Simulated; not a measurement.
Molecular dynamics of AlH$_{4}$SO (charge +1) (part 1 of 4)

System: AlH$_{4}$SO, charge +1.
Method: RKS r2SCANh-D4/def2-mTZVP.

It belongs to a series of runs on one base structure; here: dynamics from the highest image of the converged band. Figures and captions count atoms from 1; the log counts them from 0 in places.

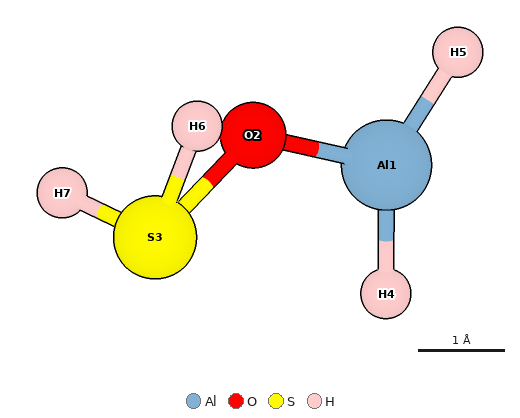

Fig. 1: The starting structure (ball-and-stick view, seen at a tilt; atoms are numbered from 1 in the order of the input). Sticks mark near contacts. Bond lengths as drawn: Al–H 1.56 Å, Al–O 1.83 Å, H–S 1.36 to 1.49 Å and O–S 1.76 Å.

### Input file
```yaml
crystal:
  periodic: [false, false, false]
  atoms:
    - { symbol: Al, position_ang: [-1.206671, 0.556342, -0.723477] }
    - { symbol: O, position_ang: [0.175598, 0.234419, 0.427484] }
    - { symbol: S, position_ang: [1.471838, -0.931052, 0.1982] }
    - { symbol: H, position_ang: [-1.251284, -0.594184, -1.778896] }
    - { symbol: H, position_ang: [-1.906648, 1.87251, -0.274005] }
    - { symbol: H, position_ang: [1.444462, 0.444953, 0.773697] }
    - { symbol: H, position_ang: [1.272697, -1.582978, 1.377007] }
total_charge: 1
basis:
  gaussian: { orbitals: def2-mTZVP }
hamiltonian:
  xc: r2scanh
  dispersion: d4
md:
  timestep: 0.5
  n_steps: 200
  ensemble: nve
  temperature: 300.0
  initial_velocities: maxwell_boltzmann
  seed: 3818
```

Launched with:
```bash
dft run input.yaml --threads 2 --pin off --max-ram 3072MiB --backend cpu --events-out ev --progress --plain --runs-dir out
```

### Log
```
Engine: dft, aarch64-unknown-linux-gnu
Functional definition: r2SCANh
  parameter a = 0.1
  parameter k0 = 0.174
  parameter k1 = 0.065
  parameter a1 = 4.9479
  exchange = (1 - a)*r2scan_x(k0 = k0, k1 = k1, a1 = a1) + a*exact_x
  correlation = r2scan_c
789 factors; integrals over basis functions are off by at most 6.1e-4 eV
mean field evaluation 1: about -19518.0982 eV, gradient 9.1e1 eV
mean field evaluation 2: about -19387.5617 eV, gradient 2.1e2 eV
mean field evaluation 4: about -19532.0452 eV, gradient 1.5e1 eV
mean field evaluation 8: about -19532.6885 eV, gradient 3.0e-1 eV
mean field evaluation 16: about -19532.6887 eV, gradient 5.3e-6 eV
mean field -19532.68874920 eV, -717.8130718011 hartree, gradient 5.3e-6 eV, S^2 0.000000; 0 other end points of the search recorded, 0 dependent functions left out
the calculation of the forces begins
reference -19532.68876123 eV, -717.8130722431 hartree; 20, 20 occupied and 60, 60 virtual orbitals, 789 factors
md step     0: t =     0.00 fs  T =   300.0 K  F+E_penalty+E_count = -19532.71308691 eV  E_kin = 0.193890 eV  conserved = -19532.51919691 eV  (26 SCF iters)
these checks for a lower state are left out or cut short: starts, cluster_reference, orbital_swaps, neighbouring_geometries, increment
789 factors; integrals over basis functions are off by at most 6.3e-4 eV
mean field -19532.68815851 eV, -717.8130500935 hartree, gradient 2.1e-5 eV, S^2 0.000000; 0 other end points of the search recorded, 0 dependent functions left out
the calculation of the forces begins
reference -19532.68817052 eV, -717.8130505349 hartree; 20, 20 occupied and 60, 60 virtual orbitals, 789 factors
md step     1: t =     0.50 fs  T =   299.2 K  F+E_penalty+E_count = -19532.71250052 eV  E_kin = 0.193344 eV  conserved = -19532.51915701 eV  (28 SCF iters)
[... from here on the SCF iterations and repeated set-up lines of each step are left out, up to the last step ...]
md step     2: t =     1.00 fs  T =   297.5 K  F+E_penalty+E_count = -19532.71135523 eV  E_kin = 0.192301 eV  conserved = -19532.51905398 eV  (28 SCF iters)
md step     3: t =     1.50 fs  T =   297.6 K  F+E_penalty+E_count = -19532.71126141 eV  E_kin = 0.192367 eV  conserved = -19532.51889428 eV  (28 SCF iters)
md step     4: t =     2.00 fs  T =   303.3 K  F+E_penalty+E_count = -19532.71472855 eV  E_kin = 0.196038 eV  conserved = -19532.51869050 eV  (28 SCF iters)
md step     5: t =     2.50 fs  T =   319.5 K  F+E_penalty+E_count = -19532.72497284 eV  E_kin = 0.206516 eV  conserved = -19532.51845706 eV  (28 SCF iters)
md step     6: t =     3.00 fs  T =   352.0 K  F+E_penalty+E_count = -19532.74570309 eV  E_kin = 0.227498 eV  conserved = -19532.51820511 eV  (28 SCF iters)
md step     7: t =     3.50 fs  T =   407.0 K  F+E_penalty+E_count = -19532.78096336 eV  E_kin = 0.263022 eV  conserved = -19532.51794110 eV  (28 SCF iters)
md step     8: t =     4.00 fs  T =   491.1 K  F+E_penalty+E_count = -19532.83505995 eV  E_kin = 0.317386 eV  conserved = -19532.51767395 eV  (28 SCF iters)
md step     9: t =     4.50 fs  T =   611.2 K  F+E_penalty+E_count = -19532.91246810 eV  E_kin = 0.395029 eV  conserved = -19532.51743873 eV  (29 SCF iters)
md step    10: t =     5.00 fs  T =   773.7 K  F+E_penalty+E_count = -19533.01737030 eV  E_kin = 0.500023 eV  conserved = -19532.51734765 eV  (29 SCF iters)
md step    11: t =     5.50 fs  T =   981.7 K  F+E_penalty+E_count = -19533.15213813 eV  E_kin = 0.634496 eV  conserved = -19532.51764229 eV  (29 SCF iters)
md step    12: t =     6.00 fs  T =  1230.6 K  F+E_penalty+E_count = -19533.31404980 eV  E_kin = 0.795354 eV  conserved = -19532.51869544 eV  (28 SCF iters)
md step    13: t =     6.50 fs  T =  1500.3 K  F+E_penalty+E_count = -19533.49043708 eV  E_kin = 0.969668 eV  conserved = -19532.52076887 eV  (28 SCF iters, 3 dispersion substeps)
md step    14: t =     7.00 fs  T =  1752.8 K  F+E_penalty+E_count = -19533.65607682 eV  E_kin = 1.132826 eV  conserved = -19532.52325074 eV  (28 SCF iters, 3 dispersion substeps)
md step    15: t =     7.50 fs  T =  1948.5 K  F+E_penalty+E_count = -19533.78318353 eV  E_kin = 1.259312 eV  conserved = -19532.52387122 eV  (28 SCF iters, 3 dispersion substeps)
md step    16: t =     8.00 fs  T =  2090.3 K  F+E_penalty+E_count = -19533.87152447 eV  E_kin = 1.350950 eV  conserved = -19532.52057415 eV  (28 SCF iters, 3 dispersion substeps)
md step    17: t =     8.50 fs  T =  2248.7 K  F+E_penalty+E_count = -19533.96993465 eV  E_kin = 1.453328 eV  conserved = -19532.51660670 eV  (26 SCF iters, 3 dispersion substeps)
md step    18: t =     9.00 fs  T =  2491.3 K  F+E_penalty+E_count = -19534.12895711 eV  E_kin = 1.610147 eV  conserved = -19532.51881042 eV  (26 SCF iters, 3 dispersion substeps)
md step    19: t =     9.50 fs  T =  2771.6 K  F+E_penalty+E_count = -19534.31731536 eV  E_kin = 1.791264 eV  conserved = -19532.52605158 eV  (28 SCF iters, 3 dispersion substeps)
md step    20: t =    10.00 fs  T =  2952.1 K  F+E_penalty+E_count = -19534.43854928 eV  E_kin = 1.907964 eV  conserved = -19532.53058577 eV  (28 SCF iters, 3 dispersion substeps)
md step    21: t =    10.50 fs  T =  2938.8 K  F+E_penalty+E_count = -19534.42914034 eV  E_kin = 1.899337 eV  conserved = -19532.52980332 eV  (28 SCF iters, 3 dispersion substeps)
md step    22: t =    11.00 fs  T =  2739.9 K  F+E_penalty+E_count = -19534.29712766 eV  E_kin = 1.770769 eV  conserved = -19532.52635872 eV  (29 SCF iters, 3 dispersion substeps)
md step    23: t =    11.50 fs  T =  2424.4 K  F+E_penalty+E_count = -19534.08981922 eV  E_kin = 1.566899 eV  conserved = -19532.52292019 eV  (29 SCF iters, 3 dispersion substeps)
md step    24: t =    12.00 fs  T =  2067.1 K  F+E_penalty+E_count = -19533.85648224 eV  E_kin = 1.335994 eV  conserved = -19532.52048865 eV  (29 SCF iters, 3 dispersion substeps)
md step    25: t =    12.50 fs  T =  1723.2 K  F+E_penalty+E_count = -19533.63274118 eV  E_kin = 1.113692 eV  conserved = -19532.51904959 eV  (29 SCF iters, 3 dispersion substeps)
md step    26: t =    13.00 fs  T =  1426.0 K  F+E_penalty+E_count = -19533.43990173 eV  E_kin = 0.921612 eV  conserved = -19532.51828943 eV  (29 SCF iters, 3 dispersion substeps)
md step    27: t =    13.50 fs  T =  1193.4 K  F+E_penalty+E_count = -19533.28918566 eV  E_kin = 0.771272 eV  conserved = -19532.51791330 eV  (29 SCF iters, 3 dispersion substeps)
md step    28: t =    14.00 fs  T =  1034.1 K  F+E_penalty+E_count = -19533.18604150 eV  E_kin = 0.668307 eV  conserved = -19532.51773488 eV  (29 SCF iters, 3 dispersion substeps)
md step    29: t =    14.50 fs  T =   952.0 K  F+E_penalty+E_count = -19533.13295209 eV  E_kin = 0.615276 eV  conserved = -19532.51767651 eV  (29 SCF iters, 3 dispersion substeps)
md step    30: t =    15.00 fs  T =   948.2 K  F+E_penalty+E_count = -19533.13057937 eV  E_kin = 0.612821 eV  conserved = -19532.51775874 eV  (29 SCF iters, 3 dispersion substeps)
md step    31: t =    15.50 fs  T =  1020.1 K  F+E_penalty+E_count = -19533.17743688 eV  E_kin = 0.659319 eV  conserved = -19532.51811769 eV  (28 SCF iters, 3 dispersion substeps)
md step    32: t =    16.00 fs  T =  1158.5 K  F+E_penalty+E_count = -19533.26779468 eV  E_kin = 0.748746 eV  conserved = -19532.51904870 eV  (28 SCF iters, 3 dispersion substeps)
md step    33: t =    16.50 fs  T =  1340.4 K  F+E_penalty+E_count = -19533.38732825 eV  E_kin = 0.866292 eV  conserved = -19532.52103590 eV  (28 SCF iters, 3 dispersion substeps)
md step    34: t =    17.00 fs  T =  1519.3 K  F+E_penalty+E_count = -19533.50655616 eV  E_kin = 0.981926 eV  conserved = -19532.52463040 eV  (28 SCF iters, 3 dispersion substeps)
md step    35: t =    17.50 fs  T =  1616.9 K  F+E_penalty+E_count = -19533.57467954 eV  E_kin = 1.044974 eV  conserved = -19532.52970541 eV  (28 SCF iters, 3 dispersion substeps)
md step    36: t =    18.00 fs  T =  1535.9 K  F+E_penalty+E_count = -19533.52610130 eV  E_kin = 0.992639 eV  conserved = -19532.53346266 eV  (29 SCF iters, 3 dispersion substeps)
md step    37: t =    18.50 fs  T =  1235.4 K  F+E_penalty+E_count = -19533.32742169 eV  E_kin = 0.798456 eV  conserved = -19532.52896609 eV  (26 SCF iters, 3 dispersion substeps)
md step    38: t =    19.00 fs  T =   864.8 K  F+E_penalty+E_count = -19533.07231194 eV  E_kin = 0.558896 eV  conserved = -19532.51341552 eV  (28 SCF iters, 3 dispersion substeps)
md step    39: t =    19.50 fs  T =   756.4 K  F+E_penalty+E_count = -19532.99305630 eV  E_kin = 0.488860 eV  conserved = -19532.50419639 eV  (28 SCF iters, 3 dispersion substeps)
md step    40: t =    20.00 fs  T =  1080.2 K  F+E_penalty+E_count = -19533.21464092 eV  E_kin = 0.698126 eV  conserved = -19532.51651512 eV  (28 SCF iters, 3 dispersion substeps)
md step    41: t =    20.50 fs  T =  1601.4 K  F+E_penalty+E_count = -19533.56722272 eV  E_kin = 1.034971 eV  conserved = -19532.53225162 eV  (28 SCF iters, 3 dispersion substeps)
md step    42: t =    21.00 fs  T =  1977.8 K  F+E_penalty+E_count = -19533.81404072 eV  E_kin = 1.278272 eV  conserved = -19532.53576896 eV  (27 SCF iters, 3 dispersion substeps)
md step    43: t =    21.50 fs  T =  2082.1 K  F+E_penalty+E_count = -19533.87697257 eV  E_kin = 1.345646 eV  conserved = -19532.53132644 eV  (27 SCF iters, 3 dispersion substeps)
md step    44: t =    22.00 fs  T =  1974.2 K  F+E_penalty+E_count = -19533.80179539 eV  E_kin = 1.275900 eV  conserved = -19532.52589491 eV  (28 SCF iters, 3 dispersion substeps)
md step    45: t =    22.50 fs  T =  1761.7 K  F+E_penalty+E_count = -19533.66068036 eV  E_kin = 1.138606 eV  conserved = -19532.52207451 eV  (28 SCF iters, 3 dispersion substeps)
md step    46: t =    23.00 fs  T =  1529.1 K  F+E_penalty+E_count = -19533.50815696 eV  E_kin = 0.988247 eV  conserved = -19532.51991037 eV  (28 SCF iters, 3 dispersion substeps)
md step    47: t =    23.50 fs  T =  1326.7 K  F+E_penalty+E_count = -19533.37630078 eV  E_kin = 0.857474 eV  conserved = -19532.51882722 eV  (29 SCF iters, 3 dispersion substeps)
md step    48: t =    24.00 fs  T =  1180.8 K  F+E_penalty+E_count = -19533.28150190 eV  E_kin = 0.763183 eV  conserved = -19532.51831864 eV  (29 SCF iters, 3 dispersion substeps)
md step    49: t =    24.50 fs  T =  1104.0 K  F+E_penalty+E_count = -19533.23155763 eV  E_kin = 0.713485 eV  conserved = -19532.51807271 eV  (28 SCF iters, 3 dispersion substeps)
md step    50: t =    25.00 fs  T =  1102.4 K  F+E_penalty+E_count = -19533.23039494 eV  E_kin = 0.712449 eV  conserved = -19532.51794576 eV  (28 SCF iters, 3 dispersion substeps)
md step    51: t =    25.50 fs  T =  1179.4 K  F+E_penalty+E_count = -19533.28016902 eV  E_kin = 0.762257 eV  conserved = -19532.51791234 eV  (29 SCF iters, 3 dispersion substeps)
md step    52: t =    26.00 fs  T =  1336.1 K  F+E_penalty+E_count = -19533.38158704 eV  E_kin = 0.863531 eV  conserved = -19532.51805588 eV  (29 SCF iters, 3 dispersion substeps)
md step    53: t =    26.50 fs  T =  1569.1 K  F+E_penalty+E_count = -19533.53269948 eV  E_kin = 1.014102 eV  conserved = -19532.51859735 eV  (29 SCF iters, 3 dispersion substeps)
md step    54: t =    27.00 fs  T =  1865.4 K  F+E_penalty+E_count = -19533.72557407 eV  E_kin = 1.205625 eV  conserved = -19532.51994954 eV  (29 SCF iters, 3 dispersion substeps)
md step    55: t =    27.50 fs  T =  2193.1 K  F+E_penalty+E_count = -19533.94006649 eV  E_kin = 1.417370 eV  conserved = -19532.52269644 eV  (29 SCF iters, 3 dispersion substeps)
md step    56: t =    28.00 fs  T =  2488.7 K  F+E_penalty+E_count = -19534.13573597 eV  E_kin = 1.608423 eV  conserved = -19532.52731340 eV  (26 SCF iters, 3 dispersion substeps)
md step    57: t =    28.50 fs  T =  2651.6 K  F+E_penalty+E_count = -19534.24680652 eV  E_kin = 1.713708 eV  conserved = -19532.53309841 eV  (29 SCF iters, 3 dispersion substeps)
md step    58: t =    29.00 fs  T =  2569.0 K  F+E_penalty+E_count = -19534.19639175 eV  E_kin = 1.660332 eV  conserved = -19532.53606011 eV  (29 SCF iters, 3 dispersion substeps)
md step    59: t =    29.50 fs  T =  2209.4 K  F+E_penalty+E_count = -19533.95718545 eV  E_kin = 1.427947 eV  conserved = -19532.52923838 eV  (29 SCF iters, 3 dispersion substeps)
md step    60: t =    30.00 fs  T =  1742.9 K  F+E_penalty+E_count = -19533.64049565 eV  E_kin = 1.126446 eV  conserved = -19532.51404974 eV  (29 SCF iters, 3 dispersion substeps)
md step    61: t =    30.50 fs  T =  1467.5 K  F+E_penalty+E_count = -19533.45738832 eV  E_kin = 0.948423 eV  conserved = -19532.50896511 eV  (29 SCF iters, 3 dispersion substeps)
md step    62: t =    31.00 fs  T =  1482.0 K  F+E_penalty+E_count = -19533.47783008 eV  E_kin = 0.957827 eV  conserved = -19532.52000277 eV  (29 SCF iters, 3 dispersion substeps)
md step    63: t =    31.50 fs  T =  1585.0 K  F+E_penalty+E_count = -19533.55372867 eV  E_kin = 1.024369 eV  conserved = -19532.52935988 eV  (28 SCF iters, 3 dispersion substeps)
md step    64: t =    32.00 fs  T =  1563.6 K  F+E_penalty+E_count = -19533.53966418 eV  E_kin = 1.010530 eV  conserved = -19532.52913389 eV  (29 SCF iters, 3 dispersion substeps)
md step    65: t =    32.50 fs  T =  1380.7 K  F+E_penalty+E_count = -19533.41698755 eV  E_kin = 0.892358 eV  conserved = -19532.52462967 eV  (29 SCF iters, 3 dispersion substeps)
md step    66: t =    33.00 fs  T =  1108.4 K  F+E_penalty+E_count = -19533.23699440 eV  E_kin = 0.716353 eV  conserved = -19532.52064182 eV  (28 SCF iters, 3 dispersion substeps)
md step    67: t =    33.50 fs  T =   826.0 K  F+E_penalty+E_count = -19533.05222737 eV  E_kin = 0.533845 eV  conserved = -19532.51838199 eV  (29 SCF iters, 3 dispersion substeps)
md step    68: t =    34.00 fs  T =   583.0 K  F+E_penalty+E_count = -19532.89420484 eV  E_kin = 0.376764 eV  conserved = -19532.51744125 eV  (29 SCF iters, 3 dispersion substeps)
md step    69: t =    34.50 fs  T =   401.2 K  F+E_penalty+E_count = -19532.77647355 eV  E_kin = 0.259265 eV  conserved = -19532.51720823 eV  (28 SCF iters, 3 dispersion substeps)
md step    70: t =    35.00 fs  T =   286.5 K  F+E_penalty+E_count = -19532.70243363 eV  E_kin = 0.185154 eV  conserved = -19532.51727929 eV  (28 SCF iters, 3 dispersion substeps)
md step    71: t =    35.50 fs  T =   237.5 K  F+E_penalty+E_count = -19532.67096515 eV  E_kin = 0.153514 eV  conserved = -19532.51745067 eV  (29 SCF iters, 3 dispersion substeps)
md step    72: t =    36.00 fs  T =   250.3 K  F+E_penalty+E_count = -19532.67938222 eV  E_kin = 0.161743 eV  conserved = -19532.51763957 eV  (24 SCF iters, 3 dispersion substeps)
md step    73: t =    36.50 fs  T =   320.0 K  F+E_penalty+E_count = -19532.72466934 eV  E_kin = 0.206838 eV  conserved = -19532.51783143 eV  (29 SCF iters, 3 dispersion substeps)
md step    74: t =    37.00 fs  T =   442.0 K  F+E_penalty+E_count = -19532.80372339 eV  E_kin = 0.285657 eV  conserved = -19532.51806633 eV  (29 SCF iters, 3 dispersion substeps)
md step    75: t =    37.50 fs  T =   610.1 K  F+E_penalty+E_count = -19532.91279543 eV  E_kin = 0.394332 eV  conserved = -19532.51846341 eV  (27 SCF iters, 3 dispersion substeps)
md step    76: t =    38.00 fs  T =   814.7 K  F+E_penalty+E_count = -19533.04582734 eV  E_kin = 0.526559 eV  conserved = -19532.51926856 eV  (29 SCF iters, 3 dispersion substeps)
md step    77: t =    38.50 fs  T =  1037.1 K  F+E_penalty+E_count = -19533.19113090 eV  E_kin = 0.670265 eV  conserved = -19532.52086584 eV  (28 SCF iters, 3 dispersion substeps)
md step    78: t =    39.00 fs  T =  1242.7 K  F+E_penalty+E_count = -19533.32665729 eV  E_kin = 0.803126 eV  conserved = -19532.52353136 eV  (29 SCF iters, 3 dispersion substeps)
md step    79: t =    39.50 fs  T =  1379.6 K  F+E_penalty+E_count = -19533.41817056 eV  E_kin = 0.891660 eV  conserved = -19532.52651086 eV  (29 SCF iters, 3 dispersion substeps)
md step    80: t =    40.00 fs  T =  1403.6 K  F+E_penalty+E_count = -19533.43378290 eV  E_kin = 0.907176 eV  conserved = -19532.52660686 eV  (28 SCF iters, 3 dispersion substeps)
md step    81: t =    40.50 fs  T =  1346.9 K  F+E_penalty+E_count = -19533.39033505 eV  E_kin = 0.870474 eV  conserved = -19532.51986141 eV  (28 SCF iters, 3 dispersion substeps)
md step    82: t =    41.00 fs  T =  1371.4 K  F+E_penalty+E_count = -19533.39713508 eV  E_kin = 0.886340 eV  conserved = -19532.51079532 eV  (29 SCF iters, 3 dispersion substeps)
md step    83: t =    41.50 fs  T =  1649.3 K  F+E_penalty+E_count = -19533.57903565 eV  E_kin = 1.065942 eV  conserved = -19532.51309399 eV  (28 SCF iters, 3 dispersion substeps)
md step    84: t =    42.00 fs  T =  2128.8 K  F+E_penalty+E_count = -19533.90174058 eV  E_kin = 1.375825 eV  conserved = -19532.52591561 eV  (28 SCF iters, 3 dispersion substeps)
md step    85: t =    42.50 fs  T =  2557.7 K  F+E_penalty+E_count = -19534.18728092 eV  E_kin = 1.653072 eV  conserved = -19532.53420887 eV  (27 SCF iters, 3 dispersion substeps)
md step    86: t =    43.00 fs  T =  2747.2 K  F+E_penalty+E_count = -19534.30894985 eV  E_kin = 1.775517 eV  conserved = -19532.53343253 eV  (26 SCF iters, 3 dispersion substeps)
md step    87: t =    43.50 fs  T =  2686.7 K  F+E_penalty+E_count = -19534.26504899 eV  E_kin = 1.736413 eV  conserved = -19532.52863616 eV  (27 SCF iters, 3 dispersion substeps)
md step    88: t =    44.00 fs  T =  2465.8 K  F+E_penalty+E_count = -19534.11773140 eV  E_kin = 1.593650 eV  conserved = -19532.52408137 eV  (27 SCF iters, 3 dispersion substeps)
md step    89: t =    44.50 fs  T =  2181.6 K  F+E_penalty+E_count = -19533.93103416 eV  E_kin = 1.409963 eV  conserved = -19532.52107163 eV  (28 SCF iters, 3 dispersion substeps)
md step    90: t =    45.00 fs  T =  1901.9 K  F+E_penalty+E_count = -19533.74864653 eV  E_kin = 1.229192 eV  conserved = -19532.51945439 eV  (29 SCF iters, 3 dispersion substeps)
md step    91: t =    45.50 fs  T =  1664.2 K  F+E_penalty+E_count = -19533.59430870 eV  E_kin = 1.075566 eV  conserved = -19532.51874256 eV  (29 SCF iters, 3 dispersion substeps)
md step    92: t =    46.00 fs  T =  1485.1 K  F+E_penalty+E_count = -19533.47832167 eV  E_kin = 0.959806 eV  conserved = -19532.51851562 eV  (29 SCF iters, 3 dispersion substeps)
md step    93: t =    46.50 fs  T =  1369.6 K  F+E_penalty+E_count = -19533.40371151 eV  E_kin = 0.885198 eV  conserved = -19532.51851391 eV  (27 SCF iters, 3 dispersion substeps)
md step    94: t =    47.00 fs  T =  1317.6 K  F+E_penalty+E_count = -19533.37018655 eV  E_kin = 0.851576 eV  conserved = -19532.51861095 eV  (27 SCF iters, 3 dispersion substeps)
md step    95: t =    47.50 fs  T =  1326.4 K  F+E_penalty+E_count = -19533.37602212 eV  E_kin = 0.857251 eV  conserved = -19532.51877094 eV  (27 SCF iters, 3 dispersion substeps)
md step    96: t =    48.00 fs  T =  1391.9 K  F+E_penalty+E_count = -19533.41861203 eV  E_kin = 0.899575 eV  conserved = -19532.51903745 eV  (27 SCF iters, 3 dispersion substeps)
md step    97: t =    48.50 fs  T =  1507.5 K  F+E_penalty+E_count = -19533.49386019 eV  E_kin = 0.974297 eV  conserved = -19532.51956325 eV  (26 SCF iters, 3 dispersion substeps)
md step    98: t =    49.00 fs  T =  1660.5 K  F+E_penalty+E_count = -19533.59385365 eV  E_kin = 1.073191 eV  conserved = -19532.52066276 eV  (26 SCF iters, 3 dispersion substeps)
md step    99: t =    49.50 fs  T =  1824.7 K  F+E_penalty+E_count = -19533.70216378 eV  E_kin = 1.179325 eV  conserved = -19532.52283866 eV  (28 SCF iters, 3 dispersion substeps)
```

Timing: the r2SCANh-D4/def2-mTZVP dynamics run behind this (7 atoms in its input) took 7.3 min of wall time on 2 threads of Arm Neoverse V1, with a peak memory of 0.16 GiB. The host was shared with other jobs. The program was a development build.
